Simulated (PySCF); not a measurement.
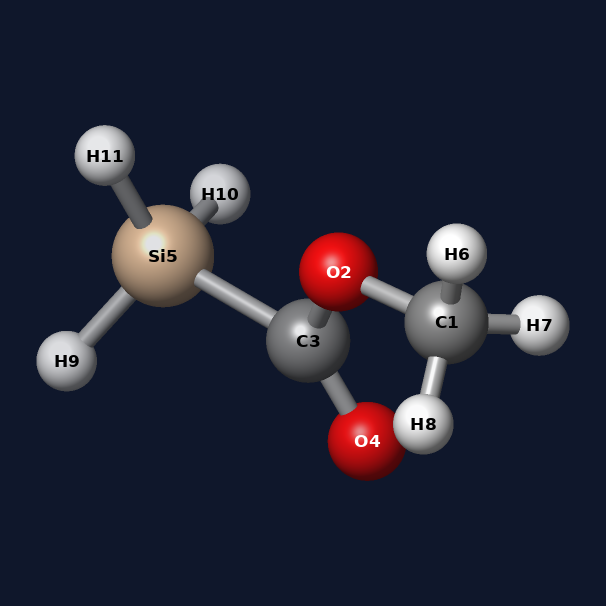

Computed geometry: GFN2-xTB optimisation. No frequency run is at hand to confirm it as a minimum. Method: B3LYP/pcJ-1 indirect spin-spin coupling, non-relativistic, gas phase (PySCF 2.14.0). Isotopes: 13C, 1H, 17O, 29Si.

Give the spin–spin coupling constants of these pairs, with the number of bonds between them: C3/Si5, Si5/H9, Si5/H11, Si5/H10, O2/Si5, O4/Si5, C1/Si5.

```csv
pair,bonds apart,J (Hz)
"C3, Si5",1,−96.9
"Si5, H9",1,−225.1
"Si5, H11",1,−223.1
"Si5, H10",1,−219.8
"O2, Si5",2,35.4
"O4, Si5",2,6.4
"C1, Si5",3,−2.7
```

The geometry is semi-empirical. Around Si such bond lengths and angles can be off by a tenth of an ångström or more and by several degrees, and values that hang on the shape move with them.

The B3LYP/pcJ-1 indirect spin-spin coupling run behind this (11 atoms in its input) needed 26 s on one thread (processor not recorded).
